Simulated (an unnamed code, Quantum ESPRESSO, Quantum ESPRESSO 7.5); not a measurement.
**STM maps of 1T-ZrS2, 1 layer**

Wanted: constant-height and constant-current maps of 1T-ZrS2, 1 layer.

Program: Quantum ESPRESSO 7.5. Level of theory: plane-wave DFT, PBE, GBRV ultrasoft pseudopotentials (geometry and cross-check by the unnamed code with PAW datasets; geometry under PBE). Results are calculated unless marked as measured.

### Step 1. The starting structure

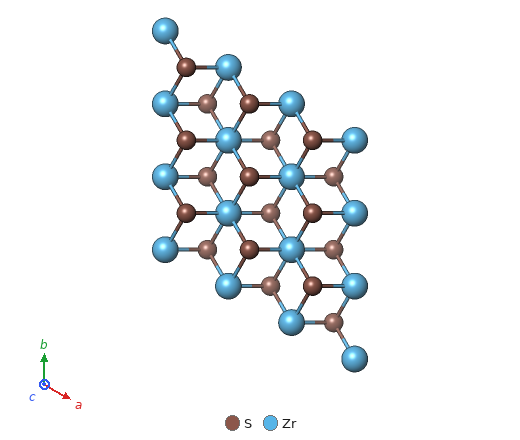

Start, viewed from above; sulfur brown, zirconium blue. 3×3×1 cells are drawn. Some periodic images of atoms are drawn too.

The cell holds 3 atoms: 2 S and 1 Zr. Its edges and angles: a = 3.680 Å, b = 3.680 Å, c = 19.151 Å, α = 90.0°, β = 90.0°, γ = 120.0°. It derives from ZrS2. Vacuum lies along c.

### Step 2. Geometry from the unnamed code

A relaxation in the unnamed code fixes the structure of this slab for the runs on it.

input.yaml

```yaml
crystal:
  lattice:
    - [3.68, 0.0, 0.0]
    - [-1.84, 3.1869734859, 0.0]
    - [0.0, 0.0, 19.1508041302]
  atoms:
    - { symbol: S, position: [0.6666666667, 0.3333333333, 0.4177370279] }
    - { symbol: Zr, position: [0.0, 0.0, 0.5] }
    - { symbol: S, position: [0.3333333333, 0.6666666667, 0.5822629721] }
kpoints:
  mp_grid: { grid: [12, 12, 1] }
hamiltonian:
  xc: pbe
scf:
  occupations: { method: fermi_dirac, width: 0.05 }
  convergence: { dr2_threshold: 1.0e-08 }
relax:
  f_tol: 0.02
output:
  write_potential: true
  write_density: true
  volumetric_format: npy
```

On the command line:

```console
$ dft run input.yaml --threads 2 --pin off --max-ram 4096MiB --backend cpu --events-out ev --progress --plain --runs-dir out
```

Numbers of over 12 decimals in the logs are rounded to 6 here.

Log:

```text
Engine: dft, aarch64-unknown-linux-gnu
Pseudopotentials: kind: paw
Pseudopotential: S, paw, valence charge 6, recommended cutoff 420 eV (normal), S.paw
Pseudopotential: Zr, paw, valence charge 12, recommended cutoff 420 eV (normal), Zr.paw
Functional definition: PBE
  parameter kappa = 0.804
  parameter beta = 0.066725
  exchange = pbe_x(kappa = kappa, mu = beta*pi^2/3)
  correlation = pbe_c(beta = beta)
Crystal: 3 atoms, lattice volume = 224.602 Å³
Basis set: ecut = 420 eV, 4409 PW (Γ), exchange–correlation on 50×50×270 points (8 copies of the dense FFT grid, shifted against one another)
Bands: 16, of which v1, the nominal top of the filled ones, is band 12 counted from 1 (11 counted from 0)
Symmetry: 12 space group operations
Space group: P-3m1 (ITA 164), of the structure as read, at distance tolerance 6.1e-5 Å
k-points: 19 of 144
Non-local potential: S, projectors of the file, l = 0: 2, l = 1: 2, l = 2: 2
Non-local potential: Zr, projectors of the file, l = 0: 3, l = 1: 2, l = 2: 2, l = 3: 2
PAW form: soft (Blöchl's): semilocal exchange-correlation on the pseudo side does not see the compensation charge
PAW one-centre angular grid: S, 110 points (default); XC on 64 Gauss nodes
PAW one-centre angular grid: Zr, 590 points (default); XC on 64 Gauss nodes
Initial density: superposition of atomic densities (neutral atoms: chi_scale 0, normalization atom), corrected by the library's trained network
Initial wavefunctions: pseudopotential atomic-orbital guess
Functional: x = pbe(κ = 0.804, μ = 0.219515), c = pbe(β = 0.066725)
SCF iter   1: F=—  HF=-5992.478706 eV  |F-HF|=—  |Δ(HF+E_count)|=         —  Δρ=6.98e-4  dr2=3.17e-3  ethr=1.77e-3  ⟨swp⟩=7.3  Hψ=1850  notcnv=0
preconditioner: auto → none  [insulator: Δε(μ)=0.803 eV  Ē_g=7.368 eV  σ=0.050 eV  W_gap=1.00  n_scr=10 (ndim 8)  ℏωp=9.9 eV  f_vac=0.651  D(μ)=0.00/eV (n_scr^D=0)  ε∞_Penn≈2.8]
SCF iter   2: F=—  HF=-5992.481558 eV  |F-HF|=—  |Δ(HF+E_count)|=   2.85e-3  Δρ=7.53e-4  dr2=4.81e-3  ethr=1.32e-5  ⟨swp⟩=2.8  Hψ=769  notcnv=0
SCF iter   3: F=—  HF=-5992.481163 eV  |F-HF|=—  |Δ(HF+E_count)|=   3.96e-4  Δρ=3.77e-4  dr2=8.64e-4  ethr=1.32e-5  ⟨swp⟩=2.0  Hψ=418  notcnv=0
SCF iter   4: F=—  HF=-5992.481374 eV  |F-HF|=—  |Δ(HF+E_count)|=   2.12e-4  Δρ=1.25e-4  dr2=4.85e-5  ethr=3.60e-6  ⟨swp⟩=2.4  Hψ=405  notcnv=0
SCF iter   5: F=—  HF=-5992.481616 eV  |F-HF|=—  |Δ(HF+E_count)|=   2.41e-4  Δρ=3.90e-5  dr2=5.70e-6  ethr=2.02e-7  ⟨swp⟩=2.4  Hψ=448  notcnv=0
SCF iter   6: F=—  HF=-5992.481706 eV  |F-HF|=—  |Δ(HF+E_count)|=   9.08e-5  Δρ=5.40e-6  dr2=1.23e-7  ethr=2.37e-8  ⟨swp⟩=3.1  Hψ=573  notcnv=0
SCF iter   7: F=-5992.481707 eV  HF=-5992.481707 eV  |F-HF|=6.08e-9  |Δ(HF+E_count)|=   2.17e-7  Δρ=1.23e-6  dr2=4.41e-9  ethr=4.17e-11  ⟨swp⟩=7.9  Hψ=2212  notcnv=0
SCF 1 converged in 7 iterations: F = -5992.481707 eV  dr2 = 4.41e-9
  greatest PAW one-centre occupation: 0.995 electrons in one spin orbital (limit 2), on the Zr atom at site 1 (counted from 0), in its partial waves of l = 0
relax step   1: F+E_penalty+E_count = -5992.48170662 eV  Δ(F+E_penalty+E_count) = +0.000e0 eV  max|allowed force component| = 1.281e0 eV/Å  Δτ_max = 0.0000 Å  (7 SCF iters, accepted)
Initial density: handed on by an earlier stage of this run
Initial wavefunctions: those handed on with the density
iter 1 solved again at ethr=1.05e-3 eV; its pass at ethr=3.10e-3 eV (dr2=2.51e-1 eV) is discarded
SCF iter   1: F=—  HF=-5992.656074 eV  |F-HF|=—  |Δ(HF+E_count)|=         —  Δρ=5.99e-3  dr2=3.02e-1  ethr=1.05e-3  ⟨swp⟩=1.0  Hψ=1693  notcnv=0
preconditioner: auto → none  [insulator: Δε(μ)=1.289 eV  Ē_g=7.732 eV  σ=0.050 eV  W_gap=1.00  n_scr=10 (ndim 8)  ℏωp=9.9 eV  f_vac=0.671  D(μ)=0.00/eV (n_scr^D=0)  ε∞_Penn≈2.6]
SCF iter   2: F=—  HF=-5992.668837 eV  |F-HF|=—  |Δ(HF+E_count)|=   1.28e-2  Δρ=6.58e-3  dr2=3.65e-1  ethr=1.05e-3  ⟨swp⟩=3.5  Hψ=633  notcnv=0
SCF iter   3: F=—  HF=-5992.590915 eV  |F-HF|=—  |Δ(HF+E_count)|=   7.79e-2  Δρ=1.38e-3  dr2=3.46e-3  ethr=1.05e-3  ⟨swp⟩=3.0  Hψ=595  notcnv=0
SCF iter   4: F=—  HF=-5992.590180 eV  |F-HF|=—  |Δ(HF+E_count)|=   7.35e-4  Δρ=3.75e-4  dr2=2.37e-4  ethr=1.44e-5  ⟨swp⟩=2.2  Hψ=483  notcnv=0
SCF iter   5: F=—  HF=-5992.590189 eV  |F-HF|=—  |Δ(HF+E_count)|=   8.36e-6  Δρ=8.99e-5  dr2=1.06e-5  ethr=9.87e-7  ⟨swp⟩=2.3  Hψ=469  notcnv=0
SCF iter   6: F=—  HF=-5992.590205 eV  |F-HF|=—  |Δ(HF+E_count)|=   1.61e-5  Δρ=2.03e-5  dr2=1.67e-6  ethr=4.40e-8  ⟨swp⟩=2.3  Hψ=534  notcnv=0
SCF iter   7: F=—  HF=-5992.590251 eV  |F-HF|=—  |Δ(HF+E_count)|=   4.68e-5  Δρ=3.16e-6  dr2=1.59e-8  ethr=6.96e-9  ⟨swp⟩=2.8  Hψ=534  notcnv=0
SCF iter   8: F=-5992.590251 eV  HF=-5992.590251 eV  |F-HF|=4.37e-10  |Δ(HF+E_count)|=   2.54e-9  Δρ=9.03e-7  dr2=8.74e-10  ethr=4.17e-11  ⟨swp⟩=9.1  Hψ=2019  notcnv=0
SCF 2 converged in 8 iterations: F = -5992.590251 eV  dr2 = 8.74e-10
relax step   2: F+E_penalty+E_count = -5992.59025148 eV  Δ(F+E_penalty+E_count) = -1.085e-1 eV  max|allowed force component| = 7.924e-1 eV/Å  Δτ_max = 0.1950 Å  (8 SCF iters, accepted)
SCF iter   1: F=—  HF=-5992.652440 eV  |F-HF|=—  |Δ(HF+E_count)|=         —  Δρ=2.10e-3  dr2=3.83e-2  ethr=1.31e-3  ⟨swp⟩=4.0  Hψ=984  notcnv=0
preconditioner: auto → none  [insulator: Δε(μ)=1.257 eV  Ē_g=7.767 eV  σ=0.050 eV  W_gap=1.00  n_scr=10 (ndim 8)  ℏωp=9.9 eV  f_vac=0.662  D(μ)=0.00/eV (n_scr^D=0)  ε∞_Penn≈2.6]
SCF iter   2: F=—  HF=-5992.657052 eV  |F-HF|=—  |Δ(HF+E_count)|=   4.61e-3  Δρ=2.68e-3  dr2=6.38e-2  ethr=1.60e-4  ⟨swp⟩=3.0  Hψ=717  notcnv=0
SCF iter   3: F=—  HF=-5992.645122 eV  |F-HF|=—  |Δ(HF+E_count)|=   1.19e-2  Δρ=6.29e-4  dr2=2.17e-3  ethr=1.60e-4  ⟨swp⟩=2.0  Hψ=483  notcnv=0
SCF iter   4: F=—  HF=-5992.644704 eV  |F-HF|=—  |Δ(HF+E_count)|=   4.18e-4  Δρ=1.36e-4  dr2=3.18e-5  ethr=9.04e-6  ⟨swp⟩=2.0  Hψ=418  notcnv=0
SCF iter   5: F=—  HF=-5992.644677 eV  |F-HF|=—  |Δ(HF+E_count)|=   2.67e-5  Δρ=3.37e-5  dr2=1.25e-6  ethr=1.32e-7  ⟨swp⟩=2.3  Hψ=534  notcnv=0
SCF iter   6: F=—  HF=-5992.644722 eV  |F-HF|=—  |Δ(HF+E_count)|=   4.47e-5  Δρ=4.54e-6  dr2=4.96e-8  ethr=5.20e-9  ⟨swp⟩=2.7  Hψ=554  notcnv=0
SCF iter   7: F=-5992.644722 eV  HF=-5992.644722 eV  |F-HF|=4.41e-10  |Δ(HF+E_count)|=   1.27e-8  Δρ=1.08e-6  dr2=1.12e-9  ethr=4.17e-11  ⟨swp⟩=9.5  Hψ=2048  notcnv=0
SCF 3 converged in 7 iterations: F = -5992.644722 eV  dr2 = 1.12e-9
relax step   3: F+E_penalty+E_count = -5992.64472215 eV  Δ(F+E_penalty+E_count) = -5.447e-2 eV  max|allowed force component| = 7.953e-2 eV/Å  Δτ_max = 0.0629 Å  (7 SCF iters, accepted)
SCF iter   1: F=—  HF=-5992.645359 eV  |F-HF|=—  |Δ(HF+E_count)|=         —  Δρ=2.40e-4  dr2=5.03e-4  ethr=2.23e-5  ⟨swp⟩=2.2  Hψ=801  notcnv=0
preconditioner: auto → none  [insulator: Δε(μ)=1.190 eV  Ē_g=7.700 eV  σ=0.050 eV  W_gap=1.00  n_scr=10 (ndim 8)  ℏωp=9.9 eV  f_vac=0.662  D(μ)=0.00/eV (n_scr^D=0)  ε∞_Penn≈2.7]
SCF iter   2: F=—  HF=-5992.645409 eV  |F-HF|=—  |Δ(HF+E_count)|=   5.04e-5  Δρ=3.06e-4  dr2=8.27e-4  ethr=2.09e-6  ⟨swp⟩=2.0  Hψ=570  notcnv=0
SCF iter   3: F=—  HF=-5992.645252 eV  |F-HF|=—  |Δ(HF+E_count)|=   1.57e-4  Δρ=5.14e-5  dr2=7.80e-6  ethr=2.09e-6  ⟨swp⟩=2.0  Hψ=417  notcnv=0
SCF iter   4: F=—  HF=-5992.645297 eV  |F-HF|=—  |Δ(HF+E_count)|=   4.53e-5  Δρ=1.57e-5  dr2=4.69e-7  ethr=3.25e-8  ⟨swp⟩=2.3  Hψ=517  notcnv=0
SCF iter   5: F=—  HF=-5992.645297 eV  |F-HF|=—  |Δ(HF+E_count)|=   2.47e-8  Δρ=3.94e-6  dr2=2.13e-8  ethr=1.95e-9  ⟨swp⟩=2.0  Hψ=453  notcnv=0
SCF iter   6: F=-5992.645297 eV  HF=-5992.645297 eV  |F-HF|=1.26e-9  |Δ(HF+E_count)|=   2.08e-9  Δρ=6.59e-7  dr2=1.57e-9  ethr=4.17e-11  ⟨swp⟩=9.1  Hψ=2014  notcnv=0
SCF 4 converged in 6 iterations: F = -5992.645297 eV  dr2 = 1.57e-9
relax step   4: F+E_penalty+E_count = -5992.64529694 eV  Δ(F+E_penalty+E_count) = -5.748e-4 eV  max|allowed force component| = 2.197e-3 eV/Å  Δτ_max = 0.0074 Å  (6 SCF iters, accepted)
NSCF: frozen V_eff on 19 k-points
the band table was solved once a step of the walk had ended and its energy, with any forces and stress, was formed, with the checks that follow a solve (2120 applications of the Hamiltonian). They found nothing against the state; the energy, forces and stress were not computed again (output.eigenvalues in the input reference)
SCF converged after 6 iterations
Free energy (F): -5992.645297 eV
Harris-Foulkes:  -5992.645297 eV  (|F-HF|=1.26e-9)
Internal energy: -5992.645296 eV  (E = F + TS)
E sigma→0 (E₀):  -5992.645297 eV
Entropy (-TS):   -0.000000 eV (-0.000 meV/atom)
Fermi energy:    -1.832838 eV
--- Per-component energies (eV) ---
  E_band       = -388.246310
  E_kinetic    = 545.713684
  E_local      = -9812.266161  (includes V_loc(G=0)·N_el)
  E_nonlocal   = 134.502977
  E_hartree    = 4599.665256
  E_xc         = -356.461927
  E_vxc        = -366.383276  (∫ρ·V_xc dr)
  E_paw        = -4153.779927  (= ΣΔE_a)
  E_vpaw       = -89.146228  (= ΣTr[D̂ρ^β])
  E_aug_tail   = 0.000027  (compensation charges beyond the density's cutoff)
  E_ewald      = 3049.980776
  E_smearing   = -0.000000  (= −TS)
  E_closure    = 0.000000  (closes the sum)
  Σ components = -5992.645297   (vs F -5992.645297, Δ=0.00e0)
--- Forces (eV/Å), atoms counted from 1 ---
  atom   1  S     -0.00000000     0.00000000     0.00219731
  atom   2  Zr     0.00000000     0.00000000     0.00000000
  atom   3  S     -0.00000000    -0.00000000    -0.00219731
  max |Σ_I F_I| component: 3.70e-17 eV/Å
--- Band table (eV; the first three rows and the last of 19) ---
  k-point 0: bands = [... 8 lower, -4.9983, -3.2005, -2.4008, -2.4008, -0.7103, -0.7103, 0.2233, 2.8229]
  k-point 1: bands = [... 8 lower, -4.9557, -3.0411, -2.8564, -2.5991, -0.6396, -0.4676, 0.3205, 2.4640]
  k-point 2: bands = [... 8 lower, -4.8506, -3.7665, -2.9593, -2.7973, -0.6911, 0.0081, 0.5691, 2.0827]
  k-point 18: bands = [... 8 lower, -5.4474, -4.1670, -4.1670, -3.9218, -0.0053, 0.7664, 0.7664, 2.9023]
--- Relaxed structure (4 steps of the walk, 4 accepted, 0 SCFs on fresh bases) ---
  F+E_penalty+E_count = -5992.64529694 eV   max|allowed force component| = 2.197e-3 eV/Å
  atoms:
    - { symbol: S, position: [0.666667, 0.333333, 0.424245] }
    - { symbol: Zr, position: [0, 0, 0.5] }
    - { symbol: S, position: [0.333333, 0.666667, 0.575755] }
```

Elapsed: 13 s, on 2 threads of Arm Neoverse N1, shared host; peak memory 0.49 GiB; 25 s of CPU time.

Relaxation path:

| step | energy less that of the first step (eV) | largest force component (eV/Å) |
| --- | --- | --- |
| 1 | 0.0000 | 1.2812 |
| 2 | -0.1085 | 0.7924 |
| 3 | -0.1630 | 0.0795 |
| 4 | -0.1636 | 0.0022 |

Forces are held to the 12 operations that the run works with; a distortion that breaks them can't arise in this run.

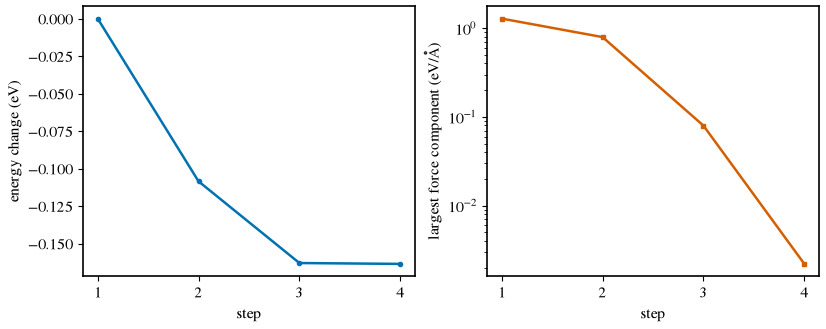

Energy and largest force along the relaxation.

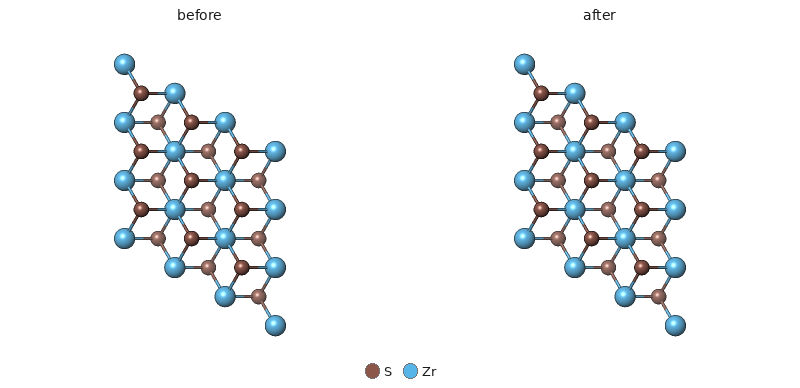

Before and after, at one scale.

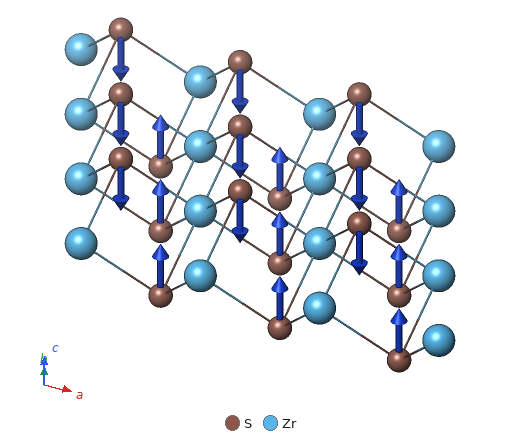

Displacements in the relaxation, exaggerated; the longest in the cell stands for 0.12 Å. 3×3×1 cells are drawn. Some periodic images of atoms are drawn too.

The atoms that moved most (Å):

| atom | dx | dy | dz | length |
| --- | --- | --- | --- | --- |
| S3 | 0.000 | 0.000 | -0.125 | 0.125 |
| S1 | 0.000 | 0.000 | 0.125 | 0.125 |

Final coordinates:

```xyz
3
Lattice="3.6800 0.0000 0.0000 -1.8400 3.1870 0.0000 0.0000 0.0000 19.1508" Properties=species:S:1:pos:R:3
S     1.8400    1.0623    8.1246
Zr    0.0000    0.0000    9.5754
S     0.0000    2.1246   11.0262
```

The relaxation lowers the energy by 55 meV an atom.

Read from the output:

```
free energy         : -5992.6453 eV
Fermi energy        : -1.833 eV
gap by band count   : 1.184 eV
symmetry operations : 12
```

[end of part 1 of 4]

[Logs are printed without paths, hosts, clocks, repeated set-up lines and the standing remarks that a program may print on its own settings, such as how far it seeks lower states.]

[Hosts, paths, dates, database ids (printed as entryN), source tags and the programs' standing remarks are cut or masked in the printed files.]

[Maps of the electrostatic potential energy from the unnamed code leave out the sawtooth potential of an applied field or a dipole correction, so their vacuum need not be flat; planar profiles and work functions include it.]
